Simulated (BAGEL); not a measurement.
# SiH2SF (SMILES F[SiH2][S]) at UHF/3-21G (density fitting with qzvpp-jkfit)

Aim: the vertical electron affinity of SiH2SF at UHF/3-21G (density fitting with qzvpp-jkfit), from 2 runs. 

Program for the calculation: BAGEL 1.2.2.

## 1. The system as given

The species is SiH2SF (5 atoms), meant as a doublet with charge 0. SMILES: `F[SiH2][S]`. Geometry: relaxed at PBE0-D4/def2-TZVP.

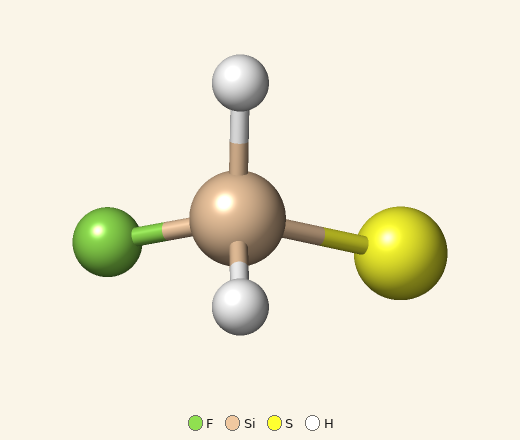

Viewed from a chosen angle; fluorine green, silicon light orange, sulfur yellow, hydrogen white.

## 2. The energy at UHF/3-21G (density fitting with qzvpp-jkfit)

Contents of calc.json:

```json
{ "bagel": [

{
  "title": "molecule",
  "basis": "3-21g",
  "df_basis": "qzvpp-jkfit",
  "angstrom": "true",
  "geometry": [
    { "atom": "F", "xyz": [      -0.324300,      -0.023300,       1.585400 ] },
    { "atom": "Si", "xyz": [       0.086000,      -0.081000,       0.044500 ] },
    { "atom": "S", "xyz": [      -1.148000,       1.061300,      -1.211000 ] },
    { "atom": "H", "xyz": [      -0.023500,      -1.493100,      -0.391000 ] },
    { "atom": "H", "xyz": [       1.459700,       0.462600,      -0.069300 ] }
  ]
},

{ "title": "uhf", "nopen": 1 },

{ "title": "print", "file": "orbitals.molden", "orbitals": "true" }

]}
```

Launch:

```sh
$ BAGEL_NUM_THREADS=1 BAGEL calc.json > calc.out
```

The program printed:

```text
* using 1 threads per process

  ===============================================================
  ===============================================================

  *** Geometry ***

  { "atom" : "F", "xyz" : [     -0.612838,     -0.044031,      2.995972 ] },
  { "atom" : "Si", "xyz" : [      0.162516,     -0.153068,      0.084093 ] },
  { "atom" : "S", "xyz" : [     -2.169406,      2.005566,     -2.288458 ] },
  { "atom" : "H", "xyz" : [     -0.044409,     -2.821550,     -0.738883 ] },
  { "atom" : "H", "xyz" : [      2.758433,      0.874187,     -0.130958 ] },

  Number of auxiliary basis functions:      369

  Since a DF basis is specified, we compute 2- and 3-index integrals:
    o Being stored without compression. Storage requirement is 0.004 GB

  Number of basis functions:       39
  Number of electrons      :       41

    * METHOD: MOLECULE                             0.08

  *** Open-shell HF ***

  === Nuclear Repulsion ===
   142.6437017366

      * DIIS with orbital gradients will be used.

  === UHF iteration (3-21g) ===
      0       -782.94215463          0.05194504           0.04
      1       -783.04196217          0.03025057           0.04
      2       -783.06508237          0.01716253           0.04
      3       -783.07359053          0.00160267           0.04
      4       -783.07409311          0.00038266           0.04
      5       -783.07414529          0.00008168           0.04
      6       -783.07415840          0.00002280           0.04
      7       -783.07416269          0.00000917           0.04
      8       -783.07416408          0.00000443           0.04
      9       -783.07416452          0.00000115           0.04
     10       -783.07416453          0.00000042           0.04
     11       -783.07416453          0.00000013           0.04
     12       -783.07416453          0.00000005           0.04
     13       -783.07416453          0.00000003           0.04
     14       -783.07416453          0.00000002           0.04
     15       -783.07416453          0.00000001           0.04
     16       -783.07416453          0.00000001           0.04
    * SCF iteration converged.

    * S^2 (UHF) is 0.7532

    * Permanent dipole moment:
           (   -0.618471,     0.431705,     0.226237) a.u.

    * METHOD: UHF                                  0.70

    * METHOD: PRINT                                0.00

  ===============================================================
```

It took 0.95 s on 1 thread of Arm Neoverse V2, shared host.

## 3. The singlet anion, same level

Contents of calc.json:

```json
{ "bagel": [

{
  "title": "molecule",
  "basis": "3-21g",
  "df_basis": "qzvpp-jkfit",
  "angstrom": true,
  "geometry": [
    { "atom": "F", "xyz": [   -0.324300,   -0.023300,    1.585400 ] },
    { "atom": "Si", "xyz": [    0.086000,   -0.081000,    0.044500 ] },
    { "atom": "S", "xyz": [   -1.148000,    1.061300,   -1.211000 ] },
    { "atom": "H", "xyz": [   -0.023500,   -1.493100,   -0.391000 ] },
    { "atom": "H", "xyz": [    1.459700,    0.462600,   -0.069300 ] }
  ]
},
{
  "title": "hf",
  "charge": -1
},
{
  "title": "print",
  "file": "orbitals.molden",
  "orbitals": true
}

]}
```

Launch:

```sh
$ BAGEL_NUM_THREADS=1 BAGEL calc.json > calc.out
```

The program printed:

```text
* using 1 threads per process

  ===============================================================
  ===============================================================

  *** Geometry ***

  { "atom" : "F", "xyz" : [     -0.612838,     -0.044031,      2.995972 ] },
  { "atom" : "Si", "xyz" : [      0.162516,     -0.153068,      0.084093 ] },
  { "atom" : "S", "xyz" : [     -2.169406,      2.005566,     -2.288458 ] },
  { "atom" : "H", "xyz" : [     -0.044409,     -2.821550,     -0.738883 ] },
  { "atom" : "H", "xyz" : [      2.758433,      0.874187,     -0.130958 ] },

  Number of auxiliary basis functions:      369

  Since a DF basis is specified, we compute 2- and 3-index integrals:
    o Being stored without compression. Storage requirement is 0.004 GB

  Number of basis functions:       39
  Number of electrons      :       41

    * METHOD: MOLECULE                             0.08

  *** RHF ***

  === Nuclear Repulsion ===
   142.6437017366

      * DIIS with orbital gradients will be used.

  === RHF iteration (3-21g) ===
      0       -783.01206635          0.02599743           0.02
      1       -783.11013745          0.01414052           0.02
      2       -783.13803840          0.00097972           0.02
      3       -783.13837898          0.00036344           0.02
      4       -783.13842428          0.00007903           0.02
      5       -783.13842882          0.00002115           0.02
      6       -783.13842918          0.00000339           0.02
      7       -783.13842919          0.00000103           0.02
      8       -783.13842919          0.00000037           0.02
      9       -783.13842919          0.00000007           0.02
     10       -783.13842919          0.00000002           0.02
     11       -783.13842919          0.00000001           0.02
    * SCF iteration converged.

    * Permanent dipole moment:
           (   -1.184775,     1.093886,    -1.188720) a.u.

    * METHOD: HF                                   0.30

    * METHOD: PRINT                                0.00

  ===============================================================
```

It took 0.54 s on 1 thread of Arm Neoverse V2, shared host.

## 4. Outcome

At UHF/3-21G (density fitting with qzvpp-jkfit):

| quantity | value |
| --- | --- |
| doublet SiH2SF: total energy | -783.07416 Eh |
| doublet SiH2SF: dipole moment | 2.00 D |
| doublet SiH2SF: ⟨S²⟩ | 0.753 |
| singlet anion: total energy | -783.13843 Eh |
| singlet anion: HOMO energy | -2.95 eV |
| singlet anion: LUMO energy | 9.73 eV |
| singlet anion: HOMO–LUMO gap (to an unbound level, set by the basis) | 12.68 eV |
| vertical electron affinity (to the singlet anion) | 1.749 eV |

**Reading.** At fixed nuclei the extra electron is bound by 1.75 eV (169 kJ/mol).
